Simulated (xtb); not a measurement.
## Geometry relaxation, with input and output: WS₂Br₂ (part 1 of 2)

WS₂Br₂, SMILES [S]=[W](=[S])([Br])[Br], computed with GFN1-xTB (xtb 6.7.1).

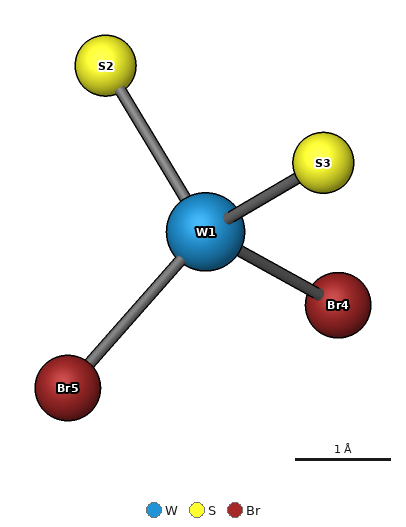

The input geometry (ball-and-stick view, seen at a tilt; atoms are numbered from 1 in the order of the input). Sticks mark near contacts. Bond lengths as drawn: Br–W 2.32 to 2.40 Å and S–W 2.16 to 2.20 Å.

Input (coord):
```
$coord
      0.035696926494     -0.069957661134      0.017763425571  w
      0.124192800910      0.096905155671      4.167469714421  s
      3.917175489214      0.024245186179     -1.225695261694  s
     -2.051108735669      3.756832227540     -1.257140304407  br
     -1.974820492018     -3.666389935215     -1.496814268794  br
$end
```

File input.inp:
```
$opt
   hessian=lindh
$end
```

Run on 1 thread of Intel Xeon @ 2.50GHz (Skylake/Cascade Lake), 189 GiB of memory available, shared host.

Command:
```bash
xtb coord --gfn 1 --input input.inp -o normal -P 1 > coord.out 2> xtb.err
```

Log:
```
* xtb version 6.7.1
   ID    Z sym.   atoms
    1   74 w      1
    2   16 s      2, 3
    3   35 br     4, 5

           -------------------------------------------------
          |                Calculation Setup                |
           -------------------------------------------------

          program call               : xtb coord --gfn 1 --input input.inp -o normal -P 1
          coordinate file            : coord
          omp threads                :                     1

           -------------------------------------------------
          |                 G F N 1 - x T B                 |
           -------------------------------------------------

      * Hamiltonian:
        H0-scaling (s, p, d)           1.850000    2.250000    2.000000
        zeta-weighting                 0.000000
      * Dispersion:
        s8                             2.400000
        a1                             0.630000
        a2                             5.000000
        s9                             0.000000
      * Repulsion:
        kExp                           1.500000
        rExp                           1.000000
      * Coulomb:
        alpha                          2.000000
        third order                    atomic
        anisotropic                    false
      * Halogen bond correction:
        rad-scale                      1.300000
        damping                        0.440000

          ...................................................
          :                      SETUP                      :
          :.................................................:
          :  # basis functions                  50          :
          :  # atomic orbitals                  45          :
          :  # shells                           15          :
          :  # electrons                        32          :
          :  # halogen bonds                     4          :
          :  max. iterations                   250          :
          :  Hamiltonian                  GFN1-xTB          :
          :  restarted?                      false          :
          :  GBSA solvation                  false          :
          :  PC potential                    false          :
          :  electronic temp.          300.0000000     K    :
          :  accuracy                    1.0000000          :
          :  -> integral cutoff          0.2500000E+02      :
          :  -> integral neglect         0.1000000E-07      :
          :  -> SCF convergence          0.1000000E-05 Eh   :
          :  -> wf. convergence          0.2000000E-04 e    :
          :  Broyden damping             0.4000000          :
          :  net charge                          0          :
          :  unpaired electrons                  0          :
          ...................................................

 iter      E             dE          RMSdq      gap      omega  full diag
   1    -17.5639088 -0.175639E+02  0.874E+00    2.77       0.0  T
   2    -17.5495289  0.143800E-01  0.581E+00    1.74       1.0  T
   3    -17.5802747 -0.307458E-01  0.466E+00    3.04       1.0  T
   4    -17.6541016 -0.738269E-01  0.118E+00    2.53       1.0  T
   5    -17.6603953 -0.629369E-02  0.327E-01    2.42       1.0  T
   6    -17.6611403 -0.745043E-03  0.986E-02    2.42       1.0  T
   7    -17.6611561 -0.157552E-04  0.601E-02    2.42       1.0  T
   8    -17.6611649 -0.878316E-05  0.250E-02    2.42       1.8  T
   9    -17.6611661 -0.121074E-05  0.227E-03    2.42      19.7  T
  10    -17.6611661 -0.127450E-07  0.378E-04    2.42     118.2  T
  11    -17.6611661 -0.353584E-09  0.260E-05    2.42    1720.9  T
  12    -17.6611661 -0.117240E-11  0.723E-07    2.42   61816.7  T

   *** convergence criteria satisfied after 12 iterations ***

         #    Occupation            Energy/Eh            Energy/eV
      -------------------------------------------------------------
         1        2.0000           -0.8500102             -23.1300
       ...           ...                  ...                  ...
        10        2.0000           -0.4689375             -12.7604
        11        2.0000           -0.4648659             -12.6496
        12        2.0000           -0.4473581             -12.1732
        13        2.0000           -0.4445487             -12.0968
        14        2.0000           -0.4330896             -11.7850
        15        2.0000           -0.4269366             -11.6175
        16        2.0000           -0.4072022             -11.0805 (HOMO)
        17                         -0.3181844              -8.6582 (LUMO)
        18                         -0.3117367              -8.4828
        19                         -0.2725424              -7.4163
        20                         -0.2553135              -6.9474
        21                         -0.2452010              -6.6723
       ...                                ...                  ...
        45                          0.8686973              23.6385
      -------------------------------------------------------------
                  HL-Gap            0.0890178 Eh            2.4223 eV
             Fermi-level           -0.3626933 Eh           -9.8694 eV

 SCC (total)                   0 d,  0 h,  0 min,  0.118 sec
 SCC setup                      ...        0 min,  0.000 sec (  0.117%)
 Dispersion                     ...        0 min,  0.000 sec (  0.029%)
 classical contributions        ...        0 min,  0.000 sec (  0.022%)
 integral evaluation            ...        0 min,  0.043 sec ( 36.265%)
 iterations                     ...        0 min,  0.033 sec ( 27.865%)
 molecular gradient             ...        0 min,  0.042 sec ( 35.344%)
 printout                       ...        0 min,  0.000 sec (  0.333%)

         :::::::::::::::::::::::::::::::::::::::::::::::::::::
         ::                     SUMMARY                     ::
         :::::::::::::::::::::::::::::::::::::::::::::::::::::
         :: total energy             -17.555392019962 Eh    ::
         :: gradient norm              0.109982158432 Eh/a0 ::
         :: HOMO-LUMO gap              2.422298526770 eV    ::
         ::.................................................::
         :: SCC energy               -17.661166079168 Eh    ::
         :: -> electrostatic           0.041272777583 Eh    ::
         :: repulsion energy           0.109782677482 Eh    ::
         :: dispersion energy         -0.004008615660 Eh    ::
         :: halogen bond corr.        -0.000000002616 Eh    ::
         :: add. restraining           0.000000000000 Eh    ::
         :: total charge              -0.000000000000 e     ::
         :::::::::::::::::::::::::::::::::::::::::::::::::::::

      -----------------------------------------------------------
     |                   =====================                   |
     |                        A N C O P T                        |
     |                   =====================                   |
     |               Approximate Normal Coordinate               |
     |                Rational Function Optimizer                |
      -----------------------------------------------------------
      -----------------------------------------------------------
     |                   =====================                   |
     |                        A N C O P T                        |
     |                   =====================                   |
     |               Approximate Normal Coordinate               |
     |                Rational Function Optimizer                |
      -----------------------------------------------------------

          ...................................................
          :                      SETUP                      :
          :.................................................:
          :   optimization level            normal          :
          :   max. optcycles                   200          :
          :   ANC micro-cycles                  20          :
          :   degrees of freedom                 9          :
          :.................................................:
          :   RF solver                   davidson          :
          :   write xtbopt.log                true          :
          :   linear?                        false          :
          :   energy convergence         0.5000000E-05 Eh   :
          :   grad. convergence          0.1000000E-02 Eh/α :
          :   maxmium RF displ.          1.0000000          :
          :   Hlow (freq-cutoff)         0.1000000E-01      :
          :   Hmax (freq-cutoff)         5.0000000          :
          :   S6 in model hess.         20.0000000          :
          ...................................................

generating ANC from exact Hessian ...
Using Lindh-Hessian (2007)
 Shifting diagonal of input Hessian by    0.0000000000000000
 Lowest  eigenvalues of input Hessian
    0.000000    0.000000    0.000000    0.000000    0.000000    0.000000
    0.084313    0.102509    0.131403    0.157314    0.170154    0.714472
    1.024193    1.165267    1.196187
 Highest eigenvalues
    0.157314    0.170154    0.714472    1.024193    1.165267    1.196187

........................................................................
.............................. CYCLE    1 ..............................
........................................................................

 iter      E             dE          RMSdq      gap      omega  full diag
   1    -17.6611661 -0.176612E+02  0.219E-07    2.42       0.0  T
   2    -17.6611661 -0.213163E-13  0.218E-07    2.42  100000.0  T
   3    -17.6611661  0.710543E-14  0.644E-08    2.42  100000.0  T
     SCC iter.                  ...        0 min,  0.011 sec
     gradient                   ...        0 min,  0.019 sec
 * total energy  :   -17.5553920 Eh     change       -0.1065814E-13 Eh
   gradient norm :     0.1099822 Eh/α   predicted     0.0000000E+00 (-100.00%)
   displ. norm   :     0.1160528 α      lambda       -0.1184227E-01
   maximum displ.:     0.0814867 α      in ANC's #8, #6, #4, ...

........................................................................
.............................. CYCLE    2 ..............................
........................................................................

 iter      E             dE          RMSdq      gap      omega  full diag
   1    -17.6604097 -0.176604E+02  0.252E-01    2.36       0.0  T
   2    -17.6603049  0.104788E-03  0.319E-01    2.45       1.0  T
   3    -17.6611264 -0.821504E-03  0.280E-02    2.40       1.6  T
   4    -17.6611307 -0.432281E-05  0.204E-02    2.40       2.2  T
   5    -17.6611320 -0.132985E-05  0.110E-02    2.40       4.1  T
   6    -17.6611322 -0.182108E-06  0.221E-03    2.40      20.2  T
   7    -17.6611323 -0.456747E-07  0.563E-04    2.40      79.4  T
   8    -17.6611323 -0.170322E-08  0.415E-05    2.40    1078.2  T
   9    -17.6611323 -0.376232E-11  0.249E-06    2.40   17929.6  T
     SCC iter.                  ...        0 min,  0.009 sec
     gradient                   ...        0 min,  0.013 sec
 * total energy  :   -17.5628657 Eh     change       -0.7473662E-02 Eh
   gradient norm :     0.0321010 Eh/α   predicted    -0.6000884E-02 ( -19.71%)
   displ. norm   :     0.0688963 α      lambda       -0.1850635E-02
   maximum displ.:     0.0457998 α      in ANC's #6, #8, #4, ...

........................................................................
.............................. CYCLE    3 ..............................
........................................................................

 iter      E             dE          RMSdq      gap      omega  full diag
   1    -17.6576277 -0.176576E+02  0.134E-01    2.35       0.0  T
   2    -17.6575880  0.397706E-04  0.165E-01    2.40       1.0  T
   3    -17.6577934 -0.205417E-03  0.114E-02    2.38       3.9  T
   4    -17.6577940 -0.631519E-06  0.636E-03    2.38       7.0  T
   5    -17.6577940 -0.344416E-07  0.345E-03    2.38      13.0  T
   6    -17.6577941 -0.466439E-07  0.677E-04    2.38      66.0  T
   7    -17.6577941 -0.399507E-08  0.120E-04    2.38     372.8  T
   8    -17.6577941 -0.111740E-09  0.216E-05    2.38    2067.4  T
     SCC iter.                  ...        0 min,  0.008 sec
     gradient                   ...        0 min,  0.015 sec
 * total energy  :   -17.5640626 Eh     change       -0.1196874E-02 Eh
   gradient norm :     0.0103469 Eh/α   predicted    -0.9297111E-03 ( -22.32%)
   displ. norm   :     0.0536363 α      lambda       -0.4219046E-03
   maximum displ.:     0.0290019 α      in ANC's #6, #1, #2, ...

........................................................................
.............................. CYCLE    4 ..............................
........................................................................

 iter      E             dE          RMSdq      gap      omega  full diag
   1    -17.6544528 -0.176545E+02  0.868E-02    2.35       0.0  T
   2    -17.6544383  0.144999E-04  0.967E-02    2.38       1.0  T
   3    -17.6545025 -0.642426E-04  0.619E-03    2.36       7.2  T
   4    -17.6545025  0.599122E-07  0.312E-03    2.36      14.3  T
   5    -17.6545025 -0.786657E-07  0.788E-04    2.36      56.7  T
   6    -17.6545025 -0.542144E-08  0.236E-04    2.36     189.4  T
   7    -17.6545025 -0.341934E-09  0.619E-05    2.36     722.9  T
   8    -17.6545025 -0.325322E-10  0.184E-05    2.36    2429.3  T
     SCC iter.                  ...        0 min,  0.016 sec
     gradient                   ...        0 min,  0.024 sec
 * total energy  :   -17.5643289 Eh     change       -0.2663659E-03 Eh
   gradient norm :     0.0039447 Eh/α   predicted    -0.2115602E-03 ( -20.58%)
   displ. norm   :     0.0342424 α      lambda       -0.8329347E-04
   maximum displ.:     0.0199862 α      in ANC's #1, #2, #4, ...

........................................................................
.............................. CYCLE    5 ..............................
........................................................................

 iter      E             dE          RMSdq      gap      omega  full diag
   1    -17.6530296 -0.176530E+02  0.411E-02    2.35       0.0  T
   2    -17.6530268  0.276578E-05  0.423E-02    2.37       1.1  T
   3    -17.6530380 -0.112087E-04  0.408E-03    2.36      10.9  T
   4    -17.6530380 -0.227475E-07  0.253E-03    2.36      17.7  T
   5    -17.6530381 -0.243308E-07  0.505E-04    2.36      88.6  T
   6    -17.6530381 -0.163507E-08  0.616E-05    2.36     725.8  T
   7    -17.6530381 -0.330687E-10  0.301E-05    2.36    1486.5  T
     SCC iter.                  ...        0 min,  0.005 sec
     gradient                   ...        0 min,  0.012 sec
 * total energy  :   -17.5643849 Eh     change       -0.5599695E-04 Eh
   gradient norm :     0.0029418 Eh/α   predicted    -0.4169529E-04 ( -25.54%)
   displ. norm   :     0.0298807 α      lambda       -0.4040675E-04
   maximum displ.:     0.0188123 α      in ANC's #1, #2, #4, ...

........................................................................
.............................. CYCLE    6 ..............................
........................................................................
```

The xtb run behind this (5 atoms in its input) took 0.57 s (wall time) on one thread of Intel Xeon at 2.5 GHz (Skylake/Cascade Lake). The machine was shared with other jobs.
